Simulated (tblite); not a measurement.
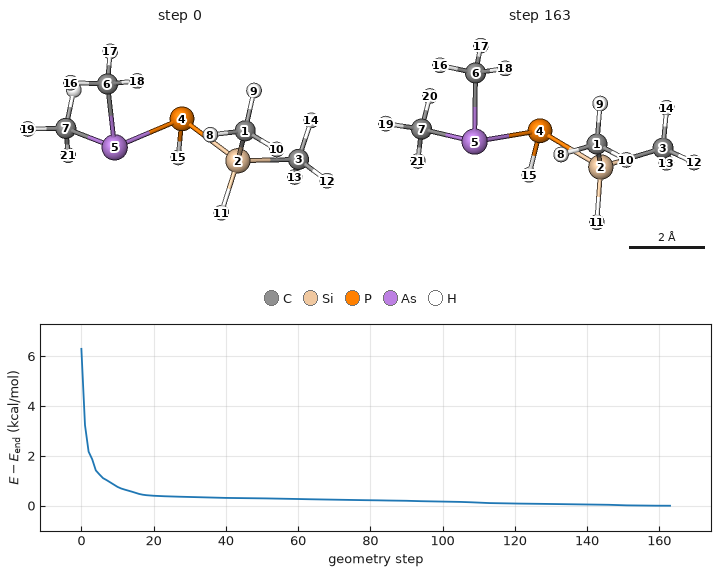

First and last geometry of a relaxation of C$_{4}$H$_{14}$AsPSi, with the history of the run. A ball-and-stick model, seen from a free direction.

Theory: GFN2-xTB geometry optimisation, gas phase (tblite). 

### What do the curves and the structures tell?

It converged. After 163 geometry steps the energy has fallen by 6.30 kcal/mol. The atom that moves furthest after the best rigid fit is H8 (0.59 Å). By element the largest moves are H 0.59 Å, C 0.42 Å, P 0.36 Å, Si 0.21 Å, As 0.18 Å. Among the contacts that change: P4–H15 1.451 → 1.392 Å, Si2–P4 2.210 → 2.263 Å, C1–Si2 1.860 → 1.908 Å, Si2–C3 1.861 → 1.904 Å. Among the angles between lasting bonds that change: Si2–P4–As5 94.5° → 98.1°, P4–As5–C6 93.2° → 96.4°, Si2–C1–H10 108.6° → 111.5°. Among other motions, groups turn about Si2–P4 by about 30°. The run took 1.2 s on 1 thread of Arm Neoverse V2, on a shared host.
